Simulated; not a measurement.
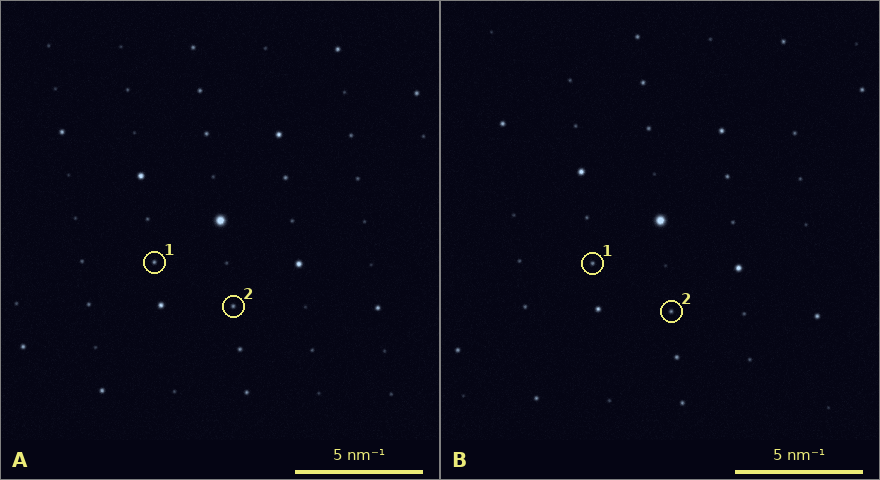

Kinematic electron diffraction patterns (300 kV, B = 0.5 Å², same scale) along [111] of the run's own cell, for the start and the end of one relaxation of RbGe5S8 with DFT, PAW plane waves, r2scan. k mesh 5×5×2. The start is a generated model structure, and the relaxation ends in the nearest stationary point of its symmetry, not necessarily the ground state. Spot 1 is -1 0 1 and spot 2 is 0 -2 2 in both.

Start structure:

```yaml
crystal:
  lattice:
    - [0.00000, 3.53990, 0.00000]
    - [9.14458, -1.76995, 0.00000]
    - [2.25793, 0.00000, -8.58232]
  atoms:
    - { symbol: S, position: [0.23910, 0.47820, 0.84510] }
    - { symbol: S, position: [0.76090, 0.52180, 0.15490] }
    - { symbol: Rb, position: [0.50000, 0.00000, 0.50000] }
    - { symbol: S, position: [0.16950, 0.33900, 0.51310] }
    - { symbol: S, position: [0.83050, 0.66100, 0.48690] }
    - { symbol: S, position: [0.08690, 0.17380, 0.17240] }
    - { symbol: S, position: [0.91310, 0.82620, 0.82760] }
    - { symbol: S, position: [0.57520, 0.15040, 0.84380] }
    - { symbol: S, position: [0.42480, 0.84960, 0.15620] }
    - { symbol: Ge, position: [0.29490, 0.58980, 0.33540] }
    - { symbol: Ge, position: [0.70510, 0.41020, 0.66460] }
    - { symbol: Ge, position: [0.34220, 0.68440, 0.98230] }
    - { symbol: Ge, position: [0.65780, 0.31560, 0.01770] }
    - { symbol: Ge, position: [0.00000, 0.00000, 0.00000] }
```

Which pattern belongs to the start structure, and which to the relaxed one?

Answer. B is the start: its cell gives d(1) = 3.163 Å, d(2) = 2.750 Å and an angle of 64.2°. A is the relaxed structure, with d(1) = 3.250 Å (+2.7 %), d(2) = 2.906 Å (+5.7 %) and 66.0°.

Name reflections whose intensity changes strongly on relaxation.

Answer. 1 1 -2 goes from 34 to 59 % of the strongest spot.

What did the relaxation do to the structure and the energy?

Answer. The volume changed by +12.8 % to 22.39 Å³ an atom; with the mean shift removed, the atoms moved by up to 0.27 Å relative to the cell; the space group stayed C2/m (No. 12); the free energy fell by 47 meV an atom. Relaxed cell: a = 3.582 Å, b = 9.137 Å, c = 10.081 Å, α = 75.93°, β = 90.00°, γ = 101.30°.

The run behind this (14 atoms in its input) needed 8.5 min of wall time on 2 threads of Arm Neoverse V1. Launch command: `dft run input.yaml --threads 2 --pin off --max-ram 3584MiB --backend cpu --events-out ev --progress --plain --runs-dir out`. The host was shared, and the program was a development build.
